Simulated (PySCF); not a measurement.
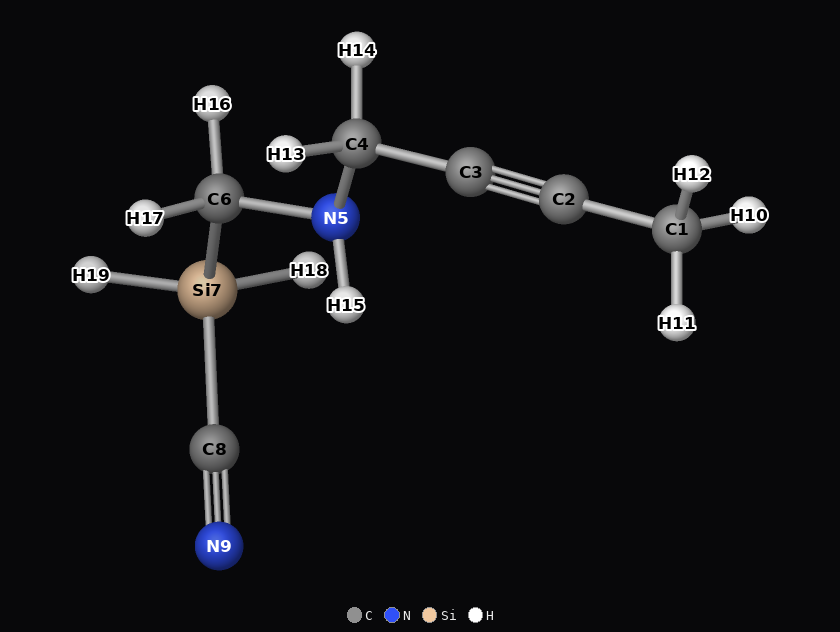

The geometry was computed by an optimisation with GFN2-xTB. No frequency run is at hand to confirm it as a minimum. Electric field gradients from the ground-state density, PBE0/pcSseg-1 (PySCF 2.14.0), non-relativistic apart from any core potentials.

Give the largest field-gradient component, the quadrupole coupling constant and the asymmetry for 14N at N5 (Q = 20.44 mb), 14N at N9 (Q = 20.44 mb).

```json
{"atom": "N5", "V_zz (a.u.)": "−1.285", "e²qQ/h (MHz)": "−6.17", "η": "0.19"}
{"atom": "N9", "V_zz (a.u.)": "−1.156", "e²qQ/h (MHz)": "−5.55", "η": "0.02"}
```

The geometry is semi-empirical. Around Si such bond lengths and angles can be off by a tenth of an ångström or more and by several degrees, and values that hang on the shape move with them.

Cost: the PBE0/pcSseg-1 NMR shielding run behind this (19 atoms in its input) took 54 s on one thread of Arm Neoverse V1, with a peak memory of 0.93 GiB. The host was shared with other jobs, which can slow a run.
